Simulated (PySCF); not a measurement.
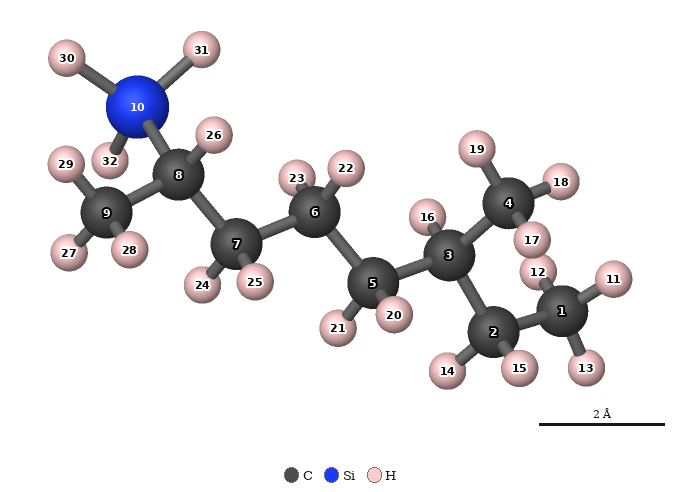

Fig. 1: The input geometry (ball-and-stick view, seen at a tilt; atoms are numbered from 1 in the order of the input). Bond lengths as drawn: C–C 1.52 to 1.53 Å, C–H 1.09 to 1.10 Å, C–Si 1.91 Å and H–Si 1.46 Å.

Run report: C₉H₂₂Si, NMR shielding calculation

The run: NMR shielding calculation of C₉H₂₂Si. Method and program: GIAO PBE0/6-31G* NMR shielding, non-relativistic, gas phase (PySCF 2.14.0).

The geometry comes from this level: GFN2-xTB. Figures and captions count atoms from 1; the log counts them from 0 in places.

### Input
```
{"job": {"xc": "PBE0", "basis": "6-31G*", "kind": "nmr", "pop": false}, "charge": 0, "multiplicity": 1}
C     -4.411331    -0.927042     0.685597
C     -3.130176    -1.117557    -0.118789
C     -2.044614    -0.078550     0.192521
C     -2.482468     1.319476    -0.237591
C     -0.735056    -0.484227    -0.496658
C      0.482359     0.313069    -0.031732
C      1.770773    -0.214561    -0.655055
C      3.006282     0.611752    -0.289133
C      4.216710     0.083929    -1.059318
Si     3.362711     0.633317     1.587995
H     -4.917434    -0.005138     0.412019
H     -4.191053    -0.897212     1.750751
H     -5.095309    -1.752649     0.501022
H     -2.731604    -2.111968     0.097609
H     -3.363153    -1.082743    -1.185696
H     -1.875234    -0.074091     1.275757
H     -2.677429     1.341452    -1.308124
H     -3.387106     1.619479     0.284125
H     -1.712215     2.051839    -0.011933
H     -0.851434    -0.373836    -1.577718
H     -0.546307    -1.541989    -0.294219
H      0.368069     1.364807    -0.300035
H      0.554227     0.252133     1.056671
H      1.925629    -1.250995    -0.342993
H      1.656362    -0.219324    -1.744383
H      2.826634     1.641112    -0.621865
H      4.438544    -0.941589    -0.769287
H      4.027001     0.095882    -2.132773
H      5.098533     0.690455    -0.864507
H      4.725905     1.123519     1.805429
H      2.433523     1.523455     2.287434
H      3.243445    -0.726388     2.119895
```

The first line tells a small driver script what to run in PySCF; the rest is the geometry in Å.

Run on 1 CPU thread, shared host.

Run as:
```bash
OMP_NUM_THREADS=1 python <driver script> task.json out
```

### Output
```
coarse grid: 25040 points
cycle   1  E = -645.1144164200  dE =  6.177e-01  |g| = 5.581e-01  |ddm| = 4.565e+00
cycle   2  E = -645.1014545074  dE =  1.296e-02  |g| = 6.084e-01  |ddm| = 1.259e+00
cycle   3  E = -645.2021930702  dE = -1.007e-01  |g| = 3.541e-02  |ddm| = 6.677e-01
cycle   4  E = -645.2023723945  dE = -1.793e-04  |g| = 2.473e-02  |ddm| = 5.944e-02
cycle   5  E = -645.2025253269  dE = -1.529e-04  |g| = 3.541e-03  |ddm| = 2.532e-02
cycle   6  E = -645.2025283708  dE = -3.044e-06  |g| = 7.661e-04  |ddm| = 4.554e-03
final grid: 230984 points
cycle   7  E = -645.1085161681  dE = -6.408e-05  |g| = 1.192e-02  |ddm| = 3.745e-02
cycle   8  E = -645.1085076956  dE =  8.473e-06  |g| = 1.329e-02  |ddm| = 2.657e-02
cycle   9  E = -645.1085552973  dE = -4.760e-05  |g| = 5.582e-04  |ddm| = 1.397e-02
cycle  10  E = -645.1085553643  dE = -6.693e-08  |g| = 2.328e-04  |ddm| = 7.624e-04
cycle  11  E = -645.1085553774  dE = -1.311e-08  |g| = 3.947e-05  |ddm| = 2.311e-04
cycle  12  E = -645.1085553778  dE = -3.847e-10  |g| = 1.307e-05  |ddm| = 6.196e-05
```

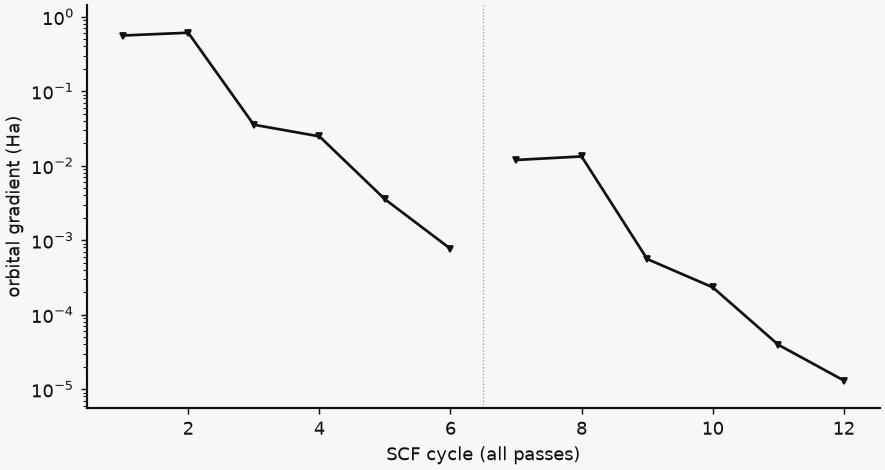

Fig. 2: Convergence of the self-consistent field: orbital gradient against the SCF cycle. The dotted line marks the change from a coarse to the final integration grid. The first 6 cycles use a coarse grid, the final grid takes over at cycle 7, and the field converges after 12 cycles in all.

```
converged SCF energy = -645.1085553778

GIAO shielding tensors (ppm)
atom      isotropic    diamagn.    paramagn.     s11        s22        s33       span
  0 C      181.860     245.139     -63.279    169.525    180.994    195.061     25.536
  1 C      162.786     246.394     -83.608    148.442    158.188    181.729     33.286
  2 C      158.935     241.707     -82.773    142.169    160.788    173.849     31.680
  3 C      178.100     250.319     -72.219    162.948    176.475    194.878     31.930
  4 C      154.756     247.348     -92.592    134.861    149.642    179.766     44.905
  5 C      164.037     248.653     -84.615    148.113    163.714    180.285     32.173
  6 C      157.020     247.349     -90.329    138.772    152.090    180.198     41.426
  7 C      176.994     243.630     -66.636    165.170    176.570    189.240     24.070
  8 C      174.691     244.829     -70.138    156.911    171.921    195.241     38.330
  9 Si     446.188     882.599    -436.410    410.123    431.603    496.839     86.715
 10 H       31.164      29.221       1.943     26.212     30.913     36.365     10.153
 11 H       31.618      29.192       2.426     27.334     30.143     37.377     10.043
 12 H       31.292      27.918       3.375     26.567     28.733     38.578     12.011
 13 H       30.775      32.143      -1.368     25.027     31.950     35.349     10.322
 14 H       31.132      32.158      -1.026     26.837     31.509     35.050      8.213
 15 H       30.910      33.514      -2.604     26.993     31.424     34.312      7.320
 16 H       32.131      32.684      -0.553     28.995     29.618     37.779      8.785
 17 H       31.026      32.749      -1.724     25.808     30.446     36.824     11.017
 18 H       31.078      32.548      -1.470     25.486     31.622     36.127     10.641
 19 H       31.103      34.740      -3.636     26.862     32.873     33.575      6.713
 20 H       30.877      34.719      -3.842     25.146     33.471     34.014      8.868
 21 H       30.673      35.324      -4.652     24.679     32.607     34.733     10.054
 22 H       30.969      36.161      -5.192     24.745     32.600     35.562     10.817
 23 H       30.867      34.680      -3.814     26.793     32.306     33.500      6.708
 24 H       30.701      34.077      -3.376     25.344     32.626     34.133      8.789
 25 H       31.178      31.560      -0.381     26.957     30.627     35.950      8.993
 26 H       31.357      28.768       2.589     27.866     29.381     36.825      8.959
 27 H       31.172      28.929       2.242     26.592     29.437     37.485     10.893
 28 H       31.099      28.230       2.869     26.063     29.096     38.138     12.075
 29 H       28.466      29.740      -1.273     24.852     26.556     33.991      9.138
 30 H       28.183      31.349      -3.166     24.012     27.676     32.860      8.847
 31 H       28.560      31.136      -2.576     25.477     27.116     33.088      7.611
```

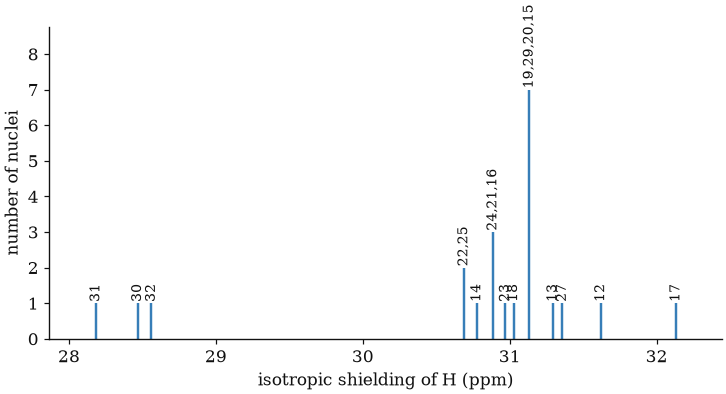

Fig. 3: Isotropic shieldings of the hydrogen nuclei in this fixed geometry, labelled by atom number; shielding grows to the right, so chemical shift grows to the left. The least shielded is H31 (28.2 ppm), the most shielded H17 (32.1 ppm).

### Results in brief

```tsv
quantity	value
outcome	converged
total energy	−645.108555 hartree
HOMO	−7.94 eV
LUMO	1.39 eV
dipole moment	0.74 D
isotropic shielding, C	154.8 to 181.9 ppm
isotropic shielding, Si	446.2 ppm
isotropic shielding, H	28.2 to 32.1 ppm
wall time	40 s
peak memory	0.95 GiB
```

Hardware: one thread of Arm Neoverse V1. The machine was shared with other jobs.
